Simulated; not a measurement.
# NaCl (h-MgO (five-fold) type): independent-particle optics, part 2 of 3

Aim: the dielectric function of NaCl (h-MgO (five-fold) type) in the independent-particle picture, and how it depends on the functional and on the gap. Plan: HSE06 for the gap; optics with PBE on 6×6×4; optics with r2SCAN on 6×6×4; optics with PBE and scissors to the HSE06 gap on 6×6×4.

Plane waves, PAW; no local fields, no excitons. Earlier steps stand in the parts before.

### Step 3. Optics, PBE

Input file input.yaml:

```yaml
crystal:
  lattice:
    - [4.7210551933, 0.0, 0.0]
    - [-2.3605275966, 4.0885537301, 0.0]
    - [0.0, 0.0, 5.5697671027]
  atoms:
    - { symbol: Na, position: [0.3333333333, 0.6666666667, 0.25] }
    - { symbol: Na, position: [0.6666666667, 0.3333333333, 0.75] }
    - { symbol: Cl, position: [0.6666666667, 0.3333333333, 0.25] }
    - { symbol: Cl, position: [0.3333333333, 0.6666666667, 0.75] }
kpoints:
  mp_grid: { grid: [6, 6, 4] }
hamiltonian:
  xc: pbe
scf:
  occupations: { method: fixed }
output:
  optics:
    e_range: [0, 20]
    de: 0.05
    sigma: 0.1
    bands: { spectra_wanted_up_to: 20 }
  write_density: true
  write_potential: true
  elf: true
  volumetric_format: npy
```

Run with:

```console
> dft run input.yaml --threads 4 --pin off --max-ram 3686MiB --backend cpu --events-out ev --progress --plain --runs-dir out
```

The program printed:

```text
Warning: RAYON_NUM_THREADS=4 ignored (pool sized by the plan → 4); use --threads N
Engine: dft, x86_64-unknown-linux-gnu
Pseudopotentials: kind: paw
Pseudopotential: Na, paw, valence charge 9, recommended cutoff 420 eV (normal), Na.paw
Pseudopotential: Cl, paw, valence charge 7, recommended cutoff 420 eV (normal), Cl.paw
Functional definition: PBE
  parameter kappa = 0.804
  parameter beta = 0.06672455060314922
  exchange = pbe_x(kappa = kappa, mu = beta*pi^2/3)
  correlation = pbe_c(beta = beta)
Crystal: 4 atoms, lattice volume = 107.509 Å³
Basis set: ecut = 420 eV, 2089 PW (Γ)
Bands: 20, of which v1, the nominal top of the filled ones, is band 16 counted from 1 (15 counted from 0)
Symmetry: 24 space group operations
Space group: P63/mmc (ITA 194), of the structure as read, at distance tolerance 4.8e-5 Å
k-points: 21 of 144
Non-local potential: Na, projectors of the file, l = 0: 3, l = 1: 2, l = 2: 1
Non-local potential: Cl, projectors of the file, l = 0: 2, l = 1: 2, l = 2: 2
PAW form: soft (Blöchl's): semilocal exchange-correlation on the pseudo side does not see the compensation charge
PAW one-centre angular grid: Na, 110 points (default); XC on 64 Gauss nodes
PAW one-centre angular grid: Cl, 110 points (default); XC on 64 Gauss nodes
Initial density: superposition of atomic densities (neutral atoms: chi_scale 0, normalization atom), corrected by the library's trained network
Initial wavefunctions: pseudopotential atomic-orbital guess
Functional: x = pbe(κ = 0.804, μ = 0.2195149727645171), c = pbe(β = 0.06672455060314922)
SCF iter   1: F=—  HF=-5138.977947 eV  |F-HF|=—  |Δ(HF+E_count)|=         —  Δρ=5.72e-4  dr2=2.91e-4  ethr=1.77e-3  ⟨swp⟩=4.4  Hψ=1567  notcnv=0  defer=39
preconditioner: auto → Resta (q_TF=auto, 2.229 Å⁻¹)  ε∞=2.0  [insulator: Δε(μ)=4.834 eV  Ē_g=19.263 eV  n_scr=20 (ndim 8)  ℏωp=19.0 eV  f_vac=0.212  ε∞_Penn≈2.0]
SCF iter   2: F=—  HF=-5138.975117 eV  |F-HF|=—  |Δ(HF+E_count)|=   2.83e-3  Δρ=3.50e-4  dr2=1.15e-4  ethr=9.09e-7  ⟨swp⟩=3.0  Hψ=1079  notcnv=0  defer=42
SCF iter   3: F=—  HF=-5138.975106 eV  |F-HF|=—  |Δ(HF+E_count)|=   1.14e-5  Δρ=1.94e-4  dr2=3.64e-5  ethr=3.60e-7  ⟨swp⟩=2.0  Hψ=575  notcnv=0  defer=39
SCF iter   4: F=—  HF=-5138.975126 eV  |F-HF|=—  |Δ(HF+E_count)|=   2.06e-5  Δρ=6.34e-5  dr2=5.88e-6  ethr=1.14e-7  ⟨swp⟩=3.0  Hψ=791  notcnv=0  defer=19
SCF iter   5: F=—  HF=-5138.975134 eV  |F-HF|=—  |Δ(HF+E_count)|=   7.51e-6  Δρ=7.52e-5  dr2=4.70e-6  ethr=1.84e-8  ⟨swp⟩=2.0  Hψ=587  notcnv=0  defer=10
SCF iter   6: F=—  HF=-5138.975133 eV  |F-HF|=—  |Δ(HF+E_count)|=   1.01e-6  Δρ=3.54e-5  dr2=1.02e-6  ethr=1.47e-8  ⟨swp⟩=2.3  Hψ=562  notcnv=0  defer=1
SCF iter   7: F=—  HF=-5138.975131 eV  |F-HF|=—  |Δ(HF+E_count)|=   1.98e-6  Δρ=5.54e-6  dr2=2.65e-8  ethr=3.20e-9  ⟨swp⟩=3.0  Hψ=756  notcnv=0  defer=1
SCF iter   8: F=—  HF=-5138.975131 eV  |F-HF|=—  |Δ(HF+E_count)|=   8.43e-9  Δρ=1.14e-6  dr2=1.06e-9  ethr=8.27e-11  ⟨swp⟩=2.9  Hψ=698  notcnv=0  defer=1
SCF iter   9: F=—  HF=-5138.975131 eV  |F-HF|=—  |Δ(HF+E_count)|=  2.55e-10  Δρ=5.25e-7  dr2=2.57e-10  ethr=3.32e-12  ⟨swp⟩=2.0  Hψ=756  notcnv=0  defer=1
SCF iter  10: F=-5138.975131 eV  HF=-5138.975131 eV  |F-HF|=9.09e-13  |Δ(HF+E_count)|=  8.37e-11  Δρ=8.19e-9  dr2=5.27e-14  ethr=1.00e-12  ⟨swp⟩=3.5  Hψ=1714  notcnv=0
SCF 1 converged in 10 iterations: F = -5138.975131 eV  dr2 = 5.27e-14
NSCF: frozen V_eff on 21 k-points
Optics k sum: 0 of 21 k-points
[...]
output.optics: what the bands over the 59 summed would add to eps1, eps2 and the energy-loss function is held between a lower and an upper bound (7 Lanczos steps). eps1, eps2 and their loss function (loss_summed_bands) are given on every row as the summed bands alone make them. Along an axis, on a row where the two bounds hold the loss function to about 1 % of the greater of itself and 0.5 % of |1/eps|, its cell (loss_completed) is given, with the completed eps1 and eps2 that it is formed of (a cell that is left empty reads nan in the table and null in the record). The two bounds hold it so along every axis on all 401 rows up to 20.000 eV. The run works to bound the rows up to 20.000 eV and no higher ones: a peak of the loss function over that energy may be left empty with no warning. To have the run work for it, set output.optics.bands.spectra_wanted_up_to to a higher energy. perfect_screening_sum, loss_f_sum_n_eff and, beside carriers, perfect_screening_limit are those of loss_summed_bands: over the bounded function the two sums would run over rows that are not all bounded, and lack what the bands left out lay past the top of the energy grid. Bounded is said of the bands left out alone, which are those that the basis at basis.ecutwfc holds: it says nothing of that cutoff, of the k-point mesh, of what the sum inside its cells errs by (eps2_relative_error), of the factors of all_electron_strengths, nor of how far the SCF is converged. The bands left out are taken at the k-points, and what their mean over the points' cells stands off that by is in neither bound: the run's estimate of it, which the test of a row counts in, is 0.05 % of |eps| at the most among the values given; where the mean stood off by over 0.5 % the points' spread read 0.1 to 3 times that
SCF converged after 10 iterations
Free energy (F): -5138.975131 eV
Harris-Foulkes:  -5138.975131 eV  (|F-HF|=9.09e-13)
Internal energy: -5138.975131 eV  (E = F + TS)
E sigma→0 (E₀):  -5138.975131 eV
Fermi energy:    -0.152104 eV
--- Per-component energies (eV) ---
  E_band       = -509.606871
  E_kinetic    = 566.227502
  E_local      = -3420.566840  (includes V_loc(G=0)·N_el)
  E_nonlocal   = 287.250565
  E_hartree    = 1238.813610
  E_xc         = -294.097526
  E_vxc        = -346.618923  (∫ρ·V_xc dr)
  E_paw        = -1845.092640  (= ΣΔE_a)
  E_vpaw       = -73.526531  (= ΣTr[D̂ρ^β])
  E_aug_tail   = 0.000135  (compensation charges beyond the density's cutoff)
  E_ewald      = -1671.509938
  E_smearing   = -0.000000  (= −TS)
  E_closure    = -0.000000  (closes the sum)
  Σ components = -5138.975131   (vs F -5138.975131, Δ=0.00e0)
--- Band table (eV; the first three rows and the last of 21) ---
  k-point 0: bands = ["-49.0900", "-49.0888", "-21.0170", "-21.0170", "-21.0165", "-21.0091", "-21.0091", "-20.9963", "-12.7057", "-12.3508", "-1.6293", "-0.9352", "-0.9352", "-0.4717", "-0.4717", "-0.1521", "4.6846", "7.4899", "9.5930", "9.5930"]
  k-point 1: bands = ["-49.0898", "-49.0890", "-21.0158", "-21.0158", "-21.0149", "-21.0103", "-21.0103", "-21.0006", "-12.6469", "-12.3953", "-1.5129", "-0.8709", "-0.8709", "-0.5432", "-0.5432", "-0.5089", "5.2595", "7.3905", "9.3290", "9.3290"]
  k-point 2: bands = ["-49.0894", "-49.0894", "-21.0130", "-21.0130", "-21.0130", "-21.0130", "-21.0090", "-21.0090", "-12.5140", "-12.5140", "-1.1189", "-1.1189", "-0.7107", "-0.7107", "-0.7107", "-0.7107", "6.4709", "6.4709", "9.4777", "9.4777"]
  k-point 20: bands = ["-49.0893", "-49.0893", "-21.0282", "-21.0282", "-21.0151", "-21.0151", "-21.0002", "-21.0002", "-12.4493", "-12.4493", "-1.6873", "-1.6873", "-1.0323", "-1.0323", "-0.2871", "-0.2871", "7.9142", "7.9142", "8.6571", "8.6571"]
```

It took 20 s on 4 threads of Intel Xeon Platinum 8259CL at 2.50GHz (Skylake/Cascade Lake), shared host; peak memory 0.91 GiB.

From the head of optics.tsv:

```
# eps_inf(xx yy zz) = 2.428760 2.428760 2.467785
# eps_inf_bands = all
# eps_inf_summed_bands(xx yy zz) = 2.403704 2.403704 2.442621
# eps_inf_completed(xx yy zz) = 2.428760 2.428760 2.467785
# eps2_relative_error = 0.0005
# eps_inf_relative_error = 0.0038
# f_sum_n_eff(xx yy zz) = 16.155715 16.155715 16.093805 of n_electrons = 32.000000
# n_bands = 59
# n_bands_set_by = photon_energy
# valid_up_to_ev = 29.253891
# least_direct_gap_ev = 4.836722e0 at k(fractional) = 0.000000 0.000000 0.000000, k_point = 0, channel = 0, bands = 15 16 (counted from 0)
```

The dielectric function from optics.tsv (yy equals xx), one row in 7 (narrow peaks fall between the rows):

```csv
E (eV),ε₂ xx,ε₂ zz,ε₁ xx,ε₁ zz
4.65,0.00,0.00,2.99,3.11
5.00,0.00,0.29,3.23,3.38
5.35,0.41,0.49,3.50,3.34
5.70,0.64,0.61,3.44,3.35
6.05,0.79,0.71,3.43,3.40
6.40,0.92,0.84,3.46,3.48
6.75,1.07,1.01,3.54,3.61
7.10,1.30,1.30,3.68,3.75
7.45,1.71,1.79,3.81,3.79
7.80,2.39,1.95,3.93,3.19
8.15,2.99,2.01,2.74,3.46
8.50,2.42,2.21,2.20,3.39
8.85,2.34,3.00,2.92,3.45
9.20,2.43,2.49,1.97,3.20
9.55,2.33,3.69,2.86,4.06
9.90,3.40,5.48,3.04,1.82
10.25,4.87,4.31,1.28,2.33
10.60,3.50,5.50,0.81,-0.81
10.95,3.17,2.51,-0.10,-0.41
11.30,2.53,3.49,0.58,0.02
11.65,3.34,2.57,-0.45,-1.37
12.00,1.52,1.72,-0.81,-0.62
12.35,1.15,1.92,-0.12,-0.90
12.70,1.07,1.22,0.24,-0.72
13.05,1.25,0.81,0.64,-0.31
13.40,1.90,1.10,0.49,0.02
13.75,1.35,1.14,0.26,-0.27
14.10,1.48,0.65,0.34,0.00
14.45,1.73,0.90,0.19,0.13
14.80,1.33,0.64,-0.11,-0.04
15.15,1.16,0.51,-0.36,0.07
15.50,0.77,0.52,-0.32,0.24
15.85,0.56,0.45,-0.13,0.30
16.20,0.45,0.42,0.08,0.56
16.55,0.54,0.81,0.26,0.62
16.90,0.61,0.73,0.33,0.39
17.25,0.62,0.70,0.20,0.43
17.60,0.59,0.77,0.19,0.39
17.95,0.50,0.69,0.19,0.25
18.30,0.43,0.71,0.23,0.17
18.65,0.41,0.52,0.28,0.12
19.00,0.36,0.36,0.16,0.04
19.35,0.26,0.28,0.25,0.16
19.70,0.24,0.19,0.30,0.22
```

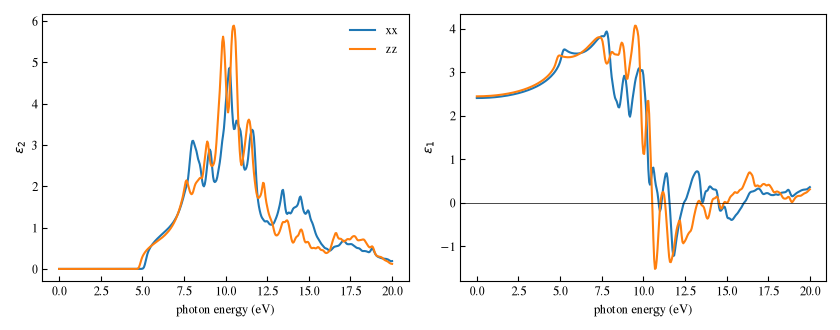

Imaginary (left) and real part (right) of the dielectric function.

Tallest peaks of ε₂ (mean of the periodic axes): 2.8 at 9.00 eV, 4.7 at 10.30 eV, 3.3 at 11.50 eV.

### Step 4. Optics, r2SCAN

input.yaml, as its differences from that of step 3:

```diff
@@ -13,3 +13,3 @@
 hamiltonian:
-  xc: pbe
+  xc: r2scan
 scf:
@@ -22,5 +22 @@
     bands: { spectra_wanted_up_to: 20 }
-  write_density: true
-  write_potential: true
-  elf: true
-  volumetric_format: npy
```

Run with:

```console
> dft run input.yaml --threads 4 --pin off --max-ram 3686MiB --backend cpu --events-out ev --progress --plain --runs-dir out
```

The program printed:

```text
Warning: RAYON_NUM_THREADS=4 ignored (pool sized by the plan → 4); use --threads N
[... 2 set-up lines as earlier in the session ...]
Pseudopotential: Na, paw, valence charge 9, recommended cutoff 500 eV (meta_gga), Na.paw
Pseudopotential: Cl, paw, valence charge 7, recommended cutoff 500 eV (meta_gga), Cl.paw
Functional definition: r2SCAN
  parameter k0 = 0.174
  parameter k1 = 0.065
  parameter a1 = 4.9479
  exchange = r2scan_x(k0 = k0, k1 = k1, a1 = a1)
  correlation = r2scan_c
Crystal: 4 atoms, lattice volume = 107.509 Å³
Basis set: ecut = 500 eV, 2727 PW (Γ), exchange–correlation on 144×144×180 points (64 copies of the dense FFT grid, shifted against one another)
Bands: 20, of which v1, the nominal top of the filled ones, is band 16 counted from 1 (15 counted from 0)
[... 2 set-up lines as earlier in the session ...]
k-points: 21 of 144
[... 3 set-up lines as earlier in the session ...]
PAW frozen core: Na, regenerated for the run's functional (the file was generated under x = pbe(κ = 0.804, μ = 0.2195149727645171), c = pbe(β = 0.06672455060314922))
PAW frozen core: Cl, regenerated for the run's functional (the file was generated under x = pbe(κ = 0.804, μ = 0.2195149727645171), c = pbe(β = 0.06672455060314922))
PAW one-centre angular grid: Na, 302 points (default); XC on 339 of its mesh's 2595 points in the sphere
PAW one-centre angular grid: Cl, 302 points (default); XC on 160 Gauss nodes
[... 2 set-up lines as earlier in the session ...]
Functional: x = r2scan, c = r2scan; τ floored in thin density (d = 2e-4 eV/Å³)
SCF iter   1: F=—  HF=-5152.395897 eV  |F-HF|=—  |Δ(HF+E_count)|=         —  Δρ=6.44e-3  dr2=2.11e-2  dr2_τ=3.33e-3  ethr=1.77e-3  ⟨swp⟩=4.9  Hψ=1807  notcnv=0  defer=40
preconditioner: auto → Resta (q_TF=auto, 2.229 Å⁻¹)  ε∞=2.3  [insulator: Δε(μ)=5.488 eV  Ē_g=12.778 eV  n_scr=20 (ndim 8)  ℏωp=14.3 eV  f_vac=0.212  ε∞_Penn≈2.3]
SCF iter   2: F=—  HF=-5152.417916 eV  |F-HF|=—  |Δ(HF+E_count)|=   2.20e-2  Δρ=2.17e-3  dr2=2.37e-3  dr2_τ=4.74e-4  ethr=6.60e-5  ⟨swp⟩=3.0  Hψ=1019  notcnv=0  defer=42
SCF iter   3: F=—  HF=-5152.418155 eV  |F-HF|=—  |Δ(HF+E_count)|=   2.40e-4  Δρ=6.46e-4  dr2=2.48e-4  dr2_τ=1.76e-5  ethr=7.42e-6  ⟨swp⟩=2.0  Hψ=756  notcnv=0  defer=42
SCF iter   4: F=—  HF=-5152.418246 eV  |F-HF|=—  |Δ(HF+E_count)|=   9.08e-5  Δρ=6.52e-5  dr2=2.70e-6  dr2_τ=6.79e-7  ethr=7.76e-7  ⟨swp⟩=3.0  Hψ=798  notcnv=0  defer=42
SCF iter   5: F=—  HF=-5152.418250 eV  |F-HF|=—  |Δ(HF+E_count)|=   4.10e-6  Δρ=1.89e-5  dr2=2.97e-7  dr2_τ=2.64e-8  ethr=8.43e-9  ⟨swp⟩=2.9  Hψ=745  notcnv=0  defer=11
SCF iter   6: F=—  HF=-5152.418250 eV  |F-HF|=—  |Δ(HF+E_count)|=   4.76e-7  Δρ=3.12e-6  dr2=6.45e-9  dr2_τ=1.03e-9  ethr=9.27e-10  ⟨swp⟩=2.0  Hψ=588  notcnv=0  defer=14
SCF iter   7: F=—  HF=-5152.418250 eV  |F-HF|=—  |Δ(HF+E_count)|=   3.97e-8  Δρ=6.64e-7  dr2=5.94e-10  dr2_τ=1.98e-11  ethr=2.02e-11  ⟨swp⟩=2.0  Hψ=714  notcnv=0  defer=11
SCF iter   8: F=—  HF=-5152.418250 eV  |F-HF|=—  |Δ(HF+E_count)|=   1.13e-9  Δρ=1.78e-7  dr2=3.36e-11  dr2_τ=2.27e-12  ethr=1.86e-12  ⟨swp⟩=2.0  Hψ=722  notcnv=0  defer=11
SCF iter   9: F=-5152.418250 eV  HF=-5152.418250 eV  |F-HF|=0.00e0  |Δ(HF+E_count)|=  2.73e-12  Δρ=3.43e-8  dr2=1.62e-12  dr2_τ=3.43e-14  ethr=1.00e-12  ⟨swp⟩=5.5  Hψ=1568  notcnv=0
SCF 1 converged in 9 iterations: F = -5152.418250 eV  dr2 = 1.62e-12
NSCF: frozen V_eff on 21 k-points
Optics k sum: 0 of 21 k-points
[...]
output.optics: what the bands over the 59 summed would add to eps1, eps2 and the energy-loss function is held between a lower and an upper bound (7 Lanczos steps). eps1, eps2 and their loss function (loss_summed_bands) are given on every row as the summed bands alone make them. Along an axis, on a row where the two bounds hold the loss function to about 1 % of the greater of itself and 0.5 % of |1/eps|, its cell (loss_completed) is given, with the completed eps1 and eps2 that it is formed of (a cell that is left empty reads nan in the table and null in the record). The two bounds hold it so along every axis on all 401 rows up to 20.000 eV. The run works to bound the rows up to 20.000 eV and no higher ones: a peak of the loss function over that energy may be left empty with no warning. To have the run work for it, set output.optics.bands.spectra_wanted_up_to to a higher energy. perfect_screening_sum, loss_f_sum_n_eff and, beside carriers, perfect_screening_limit are those of loss_summed_bands: over the bounded function the two sums would run over rows that are not all bounded, and lack what the bands left out lay past the top of the energy grid. Bounded is said of the bands left out alone, which are those that the basis at basis.ecutwfc holds: it says nothing of that cutoff, of the k-point mesh, of what the sum inside its cells errs by (eps2_relative_error), of the factors of all_electron_strengths, nor of how far the SCF is converged. The bands left out are taken at the k-points, and what their mean over the points' cells stands off that by is in neither bound: the run's estimate of it, which the test of a row counts in, is 0.04 % of |eps| at the most among the values given; where the mean stood off by over 0.5 % the points' spread read 0.1 to 3 times that
SCF converged after 9 iterations
Free energy (F): -5152.418250 eV
Harris-Foulkes:  -5152.418250 eV  (|F-HF|=0.00e0)
Internal energy: -5152.418250 eV  (E = F + TS)
E sigma→0 (E₀):  -5152.418250 eV
Fermi energy:    -0.571267 eV
--- Per-component energies (eV) ---
  E_band       = -541.029938
  E_kinetic    = 565.357295
  E_local      = -3424.483424  (includes V_loc(G=0)·N_el)
  E_nonlocal   = 288.468285
  E_hartree    = 1242.027853
  E_xc         = -283.223640
  E_vxc        = -382.429600  (∫ρ·V_xc dr)
  E_paw        = -1868.729402  (= ΣΔE_a)
  E_vpaw       = -96.572495  (= ΣTr[D̂ρ^β])
  E_aug_tail   = 0.000069  (compensation charges beyond the density's cutoff)
  E_vtau       = 24.574236  (kinetic-family band-sum trace: ∫τ·v_τ [+ j·A + Jᵃ·Aᵃ] dr)
  E_ewald      = -1671.509938
  E_core_change = -0.325348  (= ΣΔE_core)
  E_smearing   = -0.000000  (= −TS)
  E_closure    = 0.000000  (closes the sum)
  Σ components = -5152.418250   (vs F -5152.418250, Δ=0.00e0)
--- Band table (eV; the first three rows and the last of 21) ---
  k-point 0: bands = ["-51.6178", "-51.6168", "-22.0402", "-22.0402", "-22.0391", "-22.0327", "-22.0327", "-22.0198", "-13.6842", "-13.3193", "-2.0715", "-1.3724", "-1.3724", "-0.9050", "-0.9050", "-0.5713", "4.8898", "7.8709", "9.8688", "9.8688"]
  k-point 1: bands = ["-51.6177", "-51.6169", "-22.0390", "-22.0390", "-22.0377", "-22.0337", "-22.0337", "-22.0241", "-13.6240", "-13.3654", "-1.9446", "-1.3075", "-1.3075", "-0.9771", "-0.9771", "-0.9178", "5.4489", "7.6888", "9.5978", "9.5978"]
  k-point 2: bands = ["-51.6173", "-51.6173", "-22.0364", "-22.0364", "-22.0364", "-22.0364", "-22.0323", "-22.0323", "-13.4876", "-13.4876", "-1.5316", "-1.5316", "-1.1458", "-1.1458", "-1.1458", "-1.1458", "6.6666", "6.6666", "9.7584", "9.7584"]
  k-point 20: bands = ["-51.6172", "-51.6172", "-22.0519", "-22.0519", "-22.0385", "-22.0385", "-22.0236", "-22.0236", "-13.4225", "-13.4225", "-2.1053", "-2.1053", "-1.4691", "-1.4691", "-0.7129", "-0.7129", "7.9613", "7.9613", "9.0041", "9.0041"]
```

Wall time 29 s (4 threads of Intel Xeon Platinum 8259CL at 2.50GHz (Skylake/Cascade Lake), shared host); peak memory 1.2 GiB.

optics.tsv begins:

```
# eps_inf(xx yy zz) = 2.296269 2.296269 2.316693
# eps_inf_bands = all
# eps_inf_summed_bands(xx yy zz) = 2.271240 2.271240 2.291556
# eps_inf_completed(xx yy zz) = 2.296269 2.296269 2.316693
# eps2_relative_error = 0.0006
# eps_inf_relative_error = 0.0038
# f_sum_n_eff(xx yy zz) = 16.847486 16.847486 16.795944 of n_electrons = 32.000000
# n_bands = 59
# n_bands_set_by = photon_energy
# valid_up_to_ev = 30.789543
# least_direct_gap_ev = 5.461021e0 at k(fractional) = 0.000000 0.000000 0.000000, k_point = 0, channel = 0, bands = 15 16 (counted from 0)
```

The dielectric function from optics.tsv (yy equals xx), one row in 10 (narrow peaks fall between the rows):

```csv
E (eV),ε₂ xx,ε₂ zz,ε₁ xx,ε₁ zz
5.30,0.00,0.00,2.87,2.95
5.80,0.11,0.34,3.30,3.15
6.30,0.57,0.50,3.30,3.16
6.80,0.76,0.64,3.31,3.24
7.30,0.96,0.83,3.41,3.38
7.80,1.31,1.18,3.60,3.51
8.30,1.94,1.67,3.68,3.20
8.80,2.92,1.60,2.14,3.80
9.30,1.68,2.56,2.35,2.46
9.80,2.45,2.31,2.27,2.64
10.30,2.09,3.11,2.59,3.20
10.80,3.85,5.75,3.41,2.13
11.30,3.29,5.57,1.00,0.71
11.80,2.88,2.70,0.30,0.05
12.30,3.31,3.12,0.21,-0.86
12.80,1.44,1.67,-0.71,-0.63
13.30,1.12,1.47,0.08,-0.70
13.80,1.13,0.89,0.64,-0.37
14.30,1.92,1.18,0.45,0.07
14.80,1.34,0.77,0.40,-0.22
15.30,1.76,0.93,0.31,0.16
15.80,1.38,0.69,-0.09,0.06
16.30,0.81,0.52,-0.35,0.20
16.80,0.52,0.43,-0.07,0.30
17.30,0.45,0.63,0.24,0.71
17.80,0.58,0.70,0.38,0.44
18.30,0.62,0.69,0.22,0.41
18.80,0.52,0.71,0.21,0.30
19.30,0.47,0.85,0.28,0.06
19.80,0.41,0.37,0.14,0.08
```

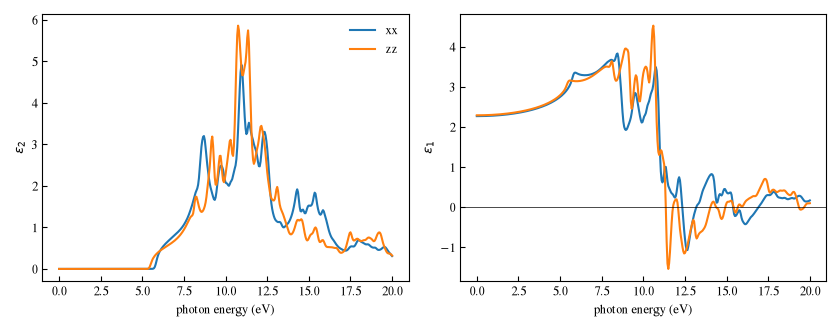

Imaginary (left) and real part (right) of the dielectric function.

Tallest peaks of ε₂ (mean of the periodic axes): 4.9 at 10.95 eV, 4.2 at 11.35 eV, 3.2 at 12.30 eV.

(Continued in part 3 of 3.)
